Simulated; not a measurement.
## Run report: Zn₃Ag, geometry relaxation (part 1 of 2)

The run: geometry relaxation of Zn₃Ag (P6/mmm, 4 atoms in the cell). Method and program: DFT PBE, scalar-relativistic, plane waves, PAW, no spin polarisation.

The structure was made by swapping elements on the sites of another compound; it need not be a known phase. It belongs to a series of runs on one base structure; here: Li3N type (P6/mmm, No. 191).

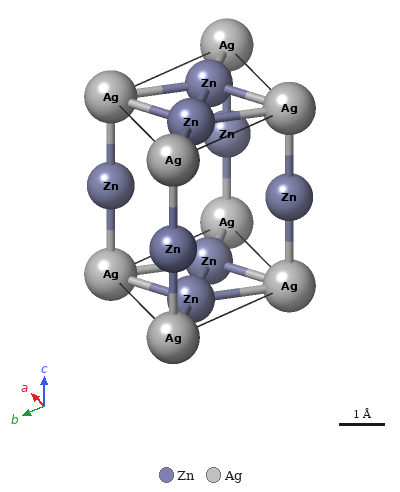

Fig. 1: The starting structure (ball-and-stick view of the cell of the calculation, seen at an oblique angle). Near neighbours in the crystal (not all of them lie inside the picture): Zn has 2 Ag at 2.15 Å; Zn has 3 Ag at 2.35 Å and 3 Zn at 2.35 Å; Ag has 8 Zn at 2.15 to 2.35 Å.

**Input**
```yaml
crystal:
  lattice:
    - [4.067853443, 0.0, 0.0]
    - [-2.0339267215, 3.5228644205, 0.0]
    - [0.0, 0.0, 4.2931971835]
  atoms:
    - { symbol: Zn, position: [0.0, 0.0, 0.5] }
    - { symbol: Zn, position: [0.3333333333, 0.6666666667, 0.0] }
    - { symbol: Zn, position: [0.6666666667, 0.3333333333, 0.0] }
    - { symbol: Ag, position: [0.0, 0.0, 0.0] }
basis:
  ecutwfc: 420
kpoints:
  mp_grid: { grid: [6, 6, 4] }
hamiltonian:
  xc: pbe
scf:
  occupations: { method: gaussian, width: 0.1 }
  lower_state_search: "off"
output:
  forces: true
  stress: true
  eigenvalues: true
relax:
  adjacent_minimum: "off"
  f_tol: 0.04
  max_steps: 70
  cell: { stress_tol: 0.4 }
```

Machine: 1 thread of Arm Neoverse V2, 112 GiB of memory available, shared host.

Launch command:
```bash
dft run input.yaml --threads 1 --pin off --max-ram 2560MiB --backend cpu --events-out ev --progress --plain --runs-dir out
```

**The program's output**
```
Engine: dft, aarch64-unknown-linux-gnu
Pseudopotentials: kind: paw
Pseudopotential: Zn, paw, valence charge 12, recommended cutoff 420 eV (normal), Zn.paw
Pseudopotential: Ag, paw, valence charge 19, recommended cutoff 420 eV (normal), Ag.paw
Functional definition: PBE
  parameter kappa = 0.804
  parameter beta = 0.06672455060314922
  exchange = pbe_x(kappa = kappa, mu = beta*pi^2/3)
  correlation = pbe_c(beta = beta)
Crystal: 4 atoms, lattice volume = 61.524 Å³
Basis set: ecut = 420 eV, 1203 PW (Γ), exchange–correlation on 60×60×60 points (8 copies of the dense FFT grid, shifted against one another)
Bands: 33, of which v1, the nominal top of the filled ones, is band 28 counted from 1 (27 counted from 0)
Symmetry: 24 space group operations
Space group: P6/mmm (ITA 191), of the structure as read, at distance tolerance 3.9e-5 Å
k-points: 21 of 144
Non-local potential: Zn, projectors of the file, l = 0: 2, l = 1: 2, l = 2: 3, l = 3: 1
Non-local potential: Ag, projectors of the file, l = 0: 3, l = 1: 2, l = 2: 2, l = 3: 1
PAW form: soft (Blöchl's): semilocal exchange-correlation on the pseudo side does not see the compensation charge
PAW one-centre angular grid: Zn, 590 points (default); XC on 64 Gauss nodes
PAW one-centre angular grid: Ag, 590 points (default); XC on 64 Gauss nodes
Initial density: superposition of atomic densities (neutral atoms: chi_scale 0, normalization atom), corrected by the library's trained network
Initial wavefunctions: pseudopotential atomic-orbital guess
Functional: x = pbe(κ = 0.804, μ = 0.2195149727645171), c = pbe(β = 0.06672455060314922)
SCF iter   1: F=—  HF=-17543.666758 eV  |F-HF|=—  |Δ(HF+E_count)|=         —  Δρ=5.68e-3  dr2=3.19e-2  ethr=1.77e-3  ⟨swp⟩=6.2  Hψ=2946  notcnv=0
preconditioner: auto → LDOS  [insulator: Δε(μ)=0.225 eV  Ē_g=11.841 eV  σ=0.100 eV  W_gap=0.57  n_scr=20 (ndim 8)  ℏωp=32.5 eV  f_vac=0.038  D(μ)=2.02/eV (n_scr^D=20)  ε∞_Penn≈8.5  β→1.0]
SCF iter   2: F=—  HF=-17543.663330 eV  |F-HF|=—  |Δ(HF+E_count)|=   3.43e-3  Δρ=6.04e-3  dr2=1.22e-2  ethr=5.79e-5  ⟨swp⟩=2.0  Hψ=1439  notcnv=0  defer=18
SCF iter   3: F=—  HF=-17543.658587 eV  |F-HF|=—  |Δ(HF+E_count)|=   4.74e-3  Δρ=1.91e-3  dr2=2.12e-3  ethr=2.21e-5  ⟨swp⟩=2.0  Hψ=1239  notcnv=0  defer=18
SCF iter   4: F=—  HF=-17543.657881 eV  |F-HF|=—  |Δ(HF+E_count)|=   7.05e-4  Δρ=5.17e-4  dr2=2.53e-4  ethr=3.85e-6  ⟨swp⟩=2.1  Hψ=1239  notcnv=0  defer=9
SCF iter   5: F=—  HF=-17543.657874 eV  |F-HF|=—  |Δ(HF+E_count)|=   7.35e-6  Δρ=3.64e-4  dr2=4.75e-5  ethr=4.59e-7  ⟨swp⟩=2.0  Hψ=1156  notcnv=0  defer=6
SCF iter   6: F=—  HF=-17543.657799 eV  |F-HF|=—  |Δ(HF+E_count)|=   7.54e-5  Δρ=4.49e-5  dr2=1.08e-6  ethr=8.63e-8  ⟨swp⟩=2.0  Hψ=1160  notcnv=0  defer=6
SCF iter   7: F=—  HF=-17543.657800 eV  |F-HF|=—  |Δ(HF+E_count)|=   9.58e-7  Δρ=2.25e-5  dr2=1.65e-7  ethr=1.96e-9  ⟨swp⟩=2.1  Hψ=1146  notcnv=0  defer=5
SCF iter   8: F=-17543.657800 eV  HF=-17543.657800 eV  |F-HF|=4.95e-9  |Δ(HF+E_count)|=   2.71e-7  Δρ=3.14e-6  dr2=4.73e-9  ethr=1.82e-10  ⟨swp⟩=8.7  Hψ=3380  notcnv=0
SCF 1 converged in 8 iterations: F = -17543.657800 eV  dr2 = 4.73e-9
  greatest PAW one-centre occupation: 1.001 electrons in one spin orbital (limit 2), on the Ag atom at site 3 (counted from 0), in its partial waves of l = 0
relax step   1: F+E_penalty+E_count = -17543.65779997 eV  Δ(F+E_penalty+E_count) = +0.000e0 eV  max|allowed force component| = 1.654e-16 eV/Å  Δτ_max = 0.0000 Å  P = +50.715 GPa  Ω = 61.524 Å³  (8 SCF iters, dr2 threshold 1.00e-7 eV, accepted)
Crystal: 4 atoms, lattice volume = 69.297 Å³
Basis set: ecut = 420 eV, 1353 PW (Γ), exchange–correlation on 60×60×60 points (8 copies of the dense FFT grid, shifted against one another)
Initial density: handed on by an earlier stage of this run
Initial wavefunctions: those handed on with the density
iter 1 solved again at ethr=2.08e-4 eV; its pass at ethr=3.10e-3 eV (dr2=1.15e-1 eV) is discarded
SCF iter   1: F=—  HF=-17545.498470 eV  |F-HF|=—  |Δ(HF+E_count)|=         —  Δρ=1.12e-2  dr2=1.16e-1  ethr=2.08e-4  ⟨swp⟩=1.3  Hψ=3986  notcnv=0
preconditioner: auto → LDOS  [insulator: Δε(μ)=0.260 eV  Ē_g=11.161 eV  σ=0.100 eV  W_gap=0.57  n_scr=20 (ndim 8)  ℏωp=30.6 eV  f_vac=0.079  D(μ)=1.72/eV (n_scr^D=8)  ε∞_Penn≈8.5  β→1.0]
SCF iter   2: F=—  HF=-17545.476740 eV  |F-HF|=—  |Δ(HF+E_count)|=   2.17e-2  Δρ=9.04e-3  dr2=3.14e-2  ethr=2.08e-4  ⟨swp⟩=2.1  Hψ=1300  notcnv=0
SCF iter   3: F=—  HF=-17545.470940 eV  |F-HF|=—  |Δ(HF+E_count)|=   5.80e-3  Δρ=5.14e-3  dr2=1.05e-2  ethr=5.72e-5  ⟨swp⟩=2.0  Hψ=1457  notcnv=0  defer=11
SCF iter   4: F=—  HF=-17545.465810 eV  |F-HF|=—  |Δ(HF+E_count)|=   5.13e-3  Δρ=1.20e-3  dr2=8.33e-4  ethr=1.92e-5  ⟨swp⟩=2.0  Hψ=1129  notcnv=0  defer=11
SCF iter   5: F=—  HF=-17545.465576 eV  |F-HF|=—  |Δ(HF+E_count)|=   2.35e-4  Δρ=2.20e-4  dr2=2.44e-5  ethr=1.52e-6  ⟨swp⟩=2.0  Hψ=1174  notcnv=0  defer=11
SCF iter   6: F=—  HF=-17545.465566 eV  |F-HF|=—  |Δ(HF+E_count)|=   1.02e-5  Δρ=8.52e-5  dr2=2.86e-6  ethr=4.44e-8  ⟨swp⟩=2.0  Hψ=1222  notcnv=0  defer=11
SCF iter   7: F=-17545.465565 eV  HF=-17545.465565 eV  |F-HF|=1.69e-7  |Δ(HF+E_count)|=   7.56e-7  Δρ=2.56e-5  dr2=3.36e-7  ethr=7.27e-10  ⟨swp⟩=9.1  Hψ=3705  notcnv=0
SCF 2 converged in 7 iterations: F = -17545.465565 eV  dr2 = 3.36e-7
relax step   2: F+E_penalty+E_count = -17545.46556473 eV  Δ(F+E_penalty+E_count) = -1.808e0 eV  max|allowed force component| = 1.272e-17 eV/Å  Δτ_max = 0.0000 Å  P = +26.110 GPa  Ω = 69.297 Å³  energy of the carried Pulay correction = -6.746e-3 eV  (7 SCF iters, dr2 threshold 4.00e-7 eV, accepted)
Crystal: 4 atoms, lattice volume = 78.732 Å³
Basis set: ecut = 420 eV, 1545 PW (Γ), exchange–correlation on 60×60×60 points (8 copies of the dense FFT grid, shifted against one another)
iter 1 solved again at ethr=2.81e-4 eV; its pass at ethr=3.10e-3 eV (dr2=1.54e-1 eV) is discarded
SCF iter   1: F=—  HF=-17546.498704 eV  |F-HF|=—  |Δ(HF+E_count)|=         —  Δρ=1.22e-2  dr2=1.59e-1  ethr=2.81e-4  ⟨swp⟩=1.1  Hψ=4024  notcnv=0
preconditioner: auto → LDOS  [metal: Δε(μ)=0.102 eV  Ē_g=10.417 eV  σ=0.100 eV  W_gap=0.48  n_scr=20 (ndim 8)  ℏωp=28.7 eV  f_vac=0.110  D(μ)=1.69/eV (n_scr^D=8)  β→1.0]
SCF iter   2: F=—  HF=-17546.470769 eV  |F-HF|=—  |Δ(HF+E_count)|=   2.79e-2  Δρ=1.01e-2  dr2=5.14e-2  ethr=2.81e-4  ⟨swp⟩=2.2  Hψ=1361  notcnv=0
SCF iter   3: F=—  HF=-17546.459588 eV  |F-HF|=—  |Δ(HF+E_count)|=   1.12e-2  Δρ=4.26e-3  dr2=8.60e-3  ethr=9.34e-5  ⟨swp⟩=2.0  Hψ=1506  notcnv=0  defer=11
SCF iter   4: F=—  HF=-17546.455852 eV  |F-HF|=—  |Δ(HF+E_count)|=   3.74e-3  Δρ=1.03e-3  dr2=7.67e-4  ethr=1.56e-5  ⟨swp⟩=2.0  Hψ=1125  notcnv=0  defer=11
SCF iter   5: F=—  HF=-17546.455681 eV  |F-HF|=—  |Δ(HF+E_count)|=   1.71e-4  Δρ=2.30e-4  dr2=2.28e-5  ethr=1.39e-6  ⟨swp⟩=2.4  Hψ=1244  notcnv=0  defer=11
SCF iter   6: F=—  HF=-17546.455678 eV  |F-HF|=—  |Δ(HF+E_count)|=   2.97e-6  Δρ=3.74e-5  dr2=7.94e-7  ethr=4.15e-8  ⟨swp⟩=2.0  Hψ=1166  notcnv=0  defer=11
SCF iter   7: F=-17546.455678 eV  HF=-17546.455678 eV  |F-HF|=3.46e-7  |Δ(HF+E_count)|=   7.64e-7  Δρ=2.05e-5  dr2=2.45e-7  ethr=7.27e-10  ⟨swp⟩=8.7  Hψ=3420  notcnv=0
SCF 3 converged in 7 iterations: F = -17546.455678 eV  dr2 = 2.45e-7
relax step   3: F+E_penalty+E_count = -17546.45567797 eV  Δ(F+E_penalty+E_count) = -9.901e-1 eV  max|allowed force component| = 1.295e-16 eV/Å  Δτ_max = 0.0000 Å  P = +9.406 GPa  Ω = 78.732 Å³  energy of the carried Pulay correction = -1.398e-2 eV  (7 SCF iters, dr2 threshold 4.00e-7 eV, accepted)
Crystal: 4 atoms, lattice volume = 87.494 Å³
Basis set: ecut = 420 eV, 1703 PW (Γ), exchange–correlation on 60×60×60 points (8 copies of the dense FFT grid, shifted against one another)
iter 1 solved again at ethr=2.18e-4 eV; its pass at ethr=3.10e-3 eV (dr2=1.20e-1 eV) is discarded
SCF iter   1: F=—  HF=-17546.732633 eV  |F-HF|=—  |Δ(HF+E_count)|=         —  Δρ=9.90e-3  dr2=1.23e-1  ethr=2.18e-4  ⟨swp⟩=1.5  Hψ=3862  notcnv=0
preconditioner: auto → LDOS  [metal: Δε(μ)=0.048 eV  Ē_g=9.889 eV  σ=0.100 eV  W_gap=0.25  n_scr=20 (ndim 8)  ℏωp=27.2 eV  f_vac=0.140  D(μ)=2.30/eV (n_scr^D=20)  β→1.0]
SCF iter   2: F=—  HF=-17546.709572 eV  |F-HF|=—  |Δ(HF+E_count)|=   2.31e-2  Δρ=8.37e-3  dr2=4.08e-2  ethr=2.18e-4  ⟨swp⟩=2.0  Hψ=1360  notcnv=0
SCF iter   3: F=—  HF=-17546.702997 eV  |F-HF|=—  |Δ(HF+E_count)|=   6.58e-3  Δρ=2.83e-3  dr2=5.95e-3  ethr=7.42e-5  ⟨swp⟩=2.0  Hψ=1505  notcnv=0  defer=2
SCF iter   4: F=—  HF=-17546.701554 eV  |F-HF|=—  |Δ(HF+E_count)|=   1.44e-3  Δρ=1.22e-3  dr2=1.08e-3  ethr=1.08e-5  ⟨swp⟩=2.0  Hψ=1121  notcnv=0  defer=2
SCF iter   5: F=—  HF=-17546.701220 eV  |F-HF|=—  |Δ(HF+E_count)|=   3.34e-4  Δρ=2.66e-4  dr2=4.82e-5  ethr=1.97e-6  ⟨swp⟩=2.0  Hψ=1152  notcnv=0  defer=2
SCF iter   6: F=—  HF=-17546.701255 eV  |F-HF|=—  |Δ(HF+E_count)|=   3.45e-5  Δρ=5.43e-5  dr2=2.12e-6  ethr=8.76e-8  ⟨swp⟩=2.0  Hψ=1204  notcnv=0  defer=2
SCF iter   7: F=—  HF=-17546.701255 eV  |F-HF|=—  |Δ(HF+E_count)|=   3.73e-7  Δρ=4.26e-5  dr2=1.15e-6  ethr=7.27e-10  ⟨swp⟩=8.7  Hψ=3622  notcnv=0
SCF iter   8: F=-17546.701255 eV  HF=-17546.701255 eV  |F-HF|=4.31e-9  |Δ(HF+E_count)|=   3.83e-7  Δρ=7.29e-6  dr2=6.33e-8  ethr=7.27e-10  ⟨swp⟩=3.5  Hψ=3104  notcnv=0
SCF 4 converged in 8 iterations: F = -17546.701255 eV  dr2 = 6.33e-8
relax step   4: F+E_penalty+E_count = -17546.70125460 eV  Δ(F+E_penalty+E_count) = -2.456e-1 eV  max|allowed force component| = 9.252e-18 eV/Å  Δτ_max = 0.0000 Å  P = +0.373 GPa  Ω = 87.494 Å³  energy of the carried Pulay correction = -1.981e-2 eV  (8 SCF iters, dr2 threshold 4.00e-7 eV, accepted)
Crystal: 4 atoms, lattice volume = 87.820 Å³
Basis set: ecut = 420 eV, 1715 PW (Γ), exchange–correlation on 60×60×60 points (8 copies of the dense FFT grid, shifted against one another)
iter 1 solved again at ethr=3.42e-7 eV; its pass at ethr=3.10e-3 eV (dr2=1.88e-4 eV) is discarded
SCF iter   1: F=—  HF=-17546.702020 eV  |F-HF|=—  |Δ(HF+E_count)|=         —  Δρ=4.34e-4  dr2=2.05e-4  ethr=3.42e-7  ⟨swp⟩=3.1  Hψ=3717  notcnv=0
preconditioner: auto → LDOS  [metal: Δε(μ)=0.065 eV  Ē_g=9.795 eV  σ=0.100 eV  W_gap=0.34  n_scr=20 (ndim 8)  ℏωp=27.2 eV  f_vac=0.136  D(μ)=2.38/eV (n_scr^D=20)  β→1.0]
SCF iter   2: F=—  HF=-17546.702003 eV  |F-HF|=—  |Δ(HF+E_count)|=   1.70e-5  Δρ=3.42e-4  dr2=6.56e-5  ethr=3.42e-7  ⟨swp⟩=2.0  Hψ=1224  notcnv=0
SCF iter   3: F=—  HF=-17546.701992 eV  |F-HF|=—  |Δ(HF+E_count)|=   1.10e-5  Δρ=1.75e-4  dr2=1.73e-5  ethr=1.19e-7  ⟨swp⟩=2.0  Hψ=1244  notcnv=0
SCF iter   4: F=—  HF=-17546.701986 eV  |F-HF|=—  |Δ(HF+E_count)|=   6.22e-6  Δρ=5.58e-5  dr2=3.10e-6  ethr=3.14e-8  ⟨swp⟩=2.0  Hψ=1085  notcnv=0
SCF iter   5: F=-17546.701985 eV  HF=-17546.701985 eV  |F-HF|=1.22e-7  |Δ(HF+E_count)|=   6.26e-7  Δρ=1.33e-5  dr2=2.17e-7  ethr=7.27e-10  ⟨swp⟩=4.0  Hψ=3049  notcnv=0
SCF 5 converged in 5 iterations: F = -17546.701985 eV  dr2 = 2.17e-7
relax step   5: F+E_penalty+E_count = -17546.70198509 eV  Δ(F+E_penalty+E_count) = -7.305e-4 eV  max|allowed force component| = 1.055e-17 eV/Å  Δτ_max = 0.0000 Å  P = +0.082 GPa  Ω = 87.820 Å³  energy of the carried Pulay correction = -2.004e-2 eV  (5 SCF iters, dr2 threshold 4.00e-7 eV, accepted)
Basis set: ecut = 420 eV, 1715 PW (Γ), exchange–correlation on 64×64×72 points (8 copies of the dense FFT grid, shifted against one another)
Initial wavefunctions: pseudopotential atomic-orbital guess (no wavefunctions were taken with the density)
iter 1 solved again at ethr=2.82e-6 eV; its pass at ethr=3.10e-3 eV (dr2=1.55e-3 eV) is discarded
SCF iter   1: F=—  HF=-17546.686646 eV  |F-HF|=—  |Δ(HF+E_count)|=         —  Δρ=3.83e-3  dr2=1.46e-3  ethr=2.82e-6  ⟨swp⟩=2.9  Hψ=4195  notcnv=0
preconditioner: auto → LDOS  [metal: Δε(μ)=0.066 eV  Ē_g=9.808 eV  σ=0.100 eV  W_gap=0.34  n_scr=20 (ndim 8)  ℏωp=27.2 eV  f_vac=0.135  D(μ)=2.09/eV (n_scr^D=20)  β→1.0]
SCF iter   2: F=—  HF=-17546.783623 eV  |F-HF|=—  |Δ(HF+E_count)|=   9.70e-2  Δρ=3.81e-3  dr2=7.77e-3  ethr=2.65e-6  ⟨swp⟩=3.0  Hψ=1666  notcnv=0  recentre
SCF iter   3: F=—  HF=-17546.764923 eV  |F-HF|=—  |Δ(HF+E_count)|=   1.87e-2  Δρ=1.47e-3  dr2=1.33e-4  ethr=2.65e-6  ⟨swp⟩=2.1  Hψ=1244  notcnv=0
SCF iter   4: F=—  HF=-17546.779360 eV  |F-HF|=—  |Δ(HF+E_count)|=   1.44e-2  Δρ=1.94e-4  dr2=4.14e-5  ethr=2.42e-7  ⟨swp⟩=2.0  Hψ=1337  notcnv=0
SCF iter   5: F=—  HF=-17546.779537 eV  |F-HF|=—  |Δ(HF+E_count)|=   1.76e-4  Δρ=9.95e-5  dr2=1.21e-5  ethr=7.53e-8  ⟨swp⟩=2.2  Hψ=924  notcnv=0
SCF iter   6: F=—  HF=-17546.779547 eV  |F-HF|=—  |Δ(HF+E_count)|=   1.07e-5  Δρ=3.26e-5  dr2=2.56e-6  ethr=2.20e-8  ⟨swp⟩=2.1  Hψ=1089  notcnv=0
SCF iter   7: F=—  HF=-17546.779537 eV  |F-HF|=—  |Δ(HF+E_count)|=   1.01e-5  Δρ=1.48e-5  dr2=2.08e-7  ethr=4.65e-9  ⟨swp⟩=2.0  Hψ=1130  notcnv=0
SCF iter   8: F=—  HF=-17546.779537 eV  |F-HF|=—  |Δ(HF+E_count)|=   7.66e-8  Δρ=4.28e-6  dr2=6.75e-9  ethr=3.78e-10  ⟨swp⟩=2.0  Hψ=1156  notcnv=0
SCF iter   9: F=-17546.779537 eV  HF=-17546.779537 eV  |F-HF|=2.47e-9  |Δ(HF+E_count)|=   7.40e-8  Δρ=8.45e-7  dr2=4.45e-10  ethr=4.65e-12  ⟨swp⟩=6.7  Hψ=2908  notcnv=0
SCF 6 converged in 9 iterations: F = -17546.779537 eV  dr2 = 4.45e-10
relax step   6: F+E_penalty+E_count = -17546.77953731 eV  Δ(F+E_penalty+E_count) = -7.755e-2 eV  max|allowed force component| = 9.107e-18 eV/Å  Δτ_max = 0.0000 Å  P = +1.718 GPa  Ω = 87.820 Å³  stress off target by 2.21e0 GPa  SCF on the basis re-selected at this cell (its energy is not comparable with the rows above)  (9 SCF iters)
basis re-selected at this cell: Δ(F+E_penalty+E_count) = -7.755e-2 eV, ΔP = +1.635 GPa vs the last step (what re-selecting the basis moved, of the pressure what is left beyond the Pulay correction that the steps carried, after the strain that the cell walked since its last selection, with what the two solves' SCF thresholds leave and, on support functions, any second-order correction that the steps lacked; it is no measure of the basis error at this ecutwfc). The dense FFT grid was sized anew with the basis: this SCF ran on 32×32×36 points, the steps before it on 30×30×30, so part of this shift can come from that change (see relax.cell in the input reference). This SCF's stress stands 2.21e0 GPa from its target on what of the cell is left free (relax.cell.stress_tol is 4.00e-1 GPa) and its largest allowed force component is 9.11e-18 eV/Å (relax.f_tol is 4.00e-2 eV/Å): not within both, so this SCF does not close the relaxation
Crystal: 4 atoms, lattice volume = 89.979 Å³
Basis set: ecut = 420 eV, 1763 PW (Γ), exchange–correlation on 64×64×72 points (8 copies of the dense FFT grid, shifted against one another)
iter 1 solved again at ethr=1.22e-5 eV; its pass at ethr=3.10e-3 eV (dr2=6.72e-3 eV) is discarded
SCF iter   1: F=—  HF=-17546.796557 eV  |F-HF|=—  |Δ(HF+E_count)|=         —  Δρ=2.40e-3  dr2=7.09e-3  ethr=1.22e-5  ⟨swp⟩=1.9  Hψ=3218  notcnv=0
preconditioner: auto → LDOS  [metal: Δε(μ)=0.099 eV  Ē_g=9.713 eV  σ=0.100 eV  W_gap=0.42  n_scr=20 (ndim 8)  ℏωp=26.8 eV  f_vac=0.138  D(μ)=2.30/eV (n_scr^D=20)  β→1.0]
SCF iter   2: F=—  HF=-17546.796670 eV  |F-HF|=—  |Δ(HF+E_count)|=   1.12e-4  Δρ=3.10e-3  dr2=6.51e-3  ethr=1.22e-5  ⟨swp⟩=2.0  Hψ=1268  notcnv=0
SCF iter   3: F=—  HF=-17546.794895 eV  |F-HF|=—  |Δ(HF+E_count)|=   1.77e-3  Δρ=5.66e-4  dr2=1.76e-4  ethr=1.18e-5  ⟨swp⟩=2.0  Hψ=1132  notcnv=0
SCF iter   4: F=—  HF=-17546.794911 eV  |F-HF|=—  |Δ(HF+E_count)|=   1.63e-5  Δρ=3.83e-4  dr2=9.76e-5  ethr=3.20e-7  ⟨swp⟩=2.0  Hψ=1264  notcnv=0
SCF iter   5: F=—  HF=-17546.794875 eV  |F-HF|=—  |Δ(HF+E_count)|=   3.57e-5  Δρ=6.90e-5  dr2=2.61e-6  ethr=1.78e-7  ⟨swp⟩=2.0  Hψ=1171  notcnv=0
SCF iter   6: F=-17546.794877 eV  HF=-17546.794877 eV  |F-HF|=4.20e-8  |Δ(HF+E_count)|=   1.81e-6  Δρ=9.34e-6  dr2=7.90e-8  ethr=7.27e-10  ⟨swp⟩=6.9  Hψ=3185  notcnv=0
SCF 7 converged in 6 iterations: F = -17546.794877 eV  dr2 = 7.90e-8
```

Run time: the PBE cell relaxation behind this (4 atoms in its input) took 32 s on one thread of Arm Neoverse V2. The machine was shared, so the time is rough. The program was a development build.
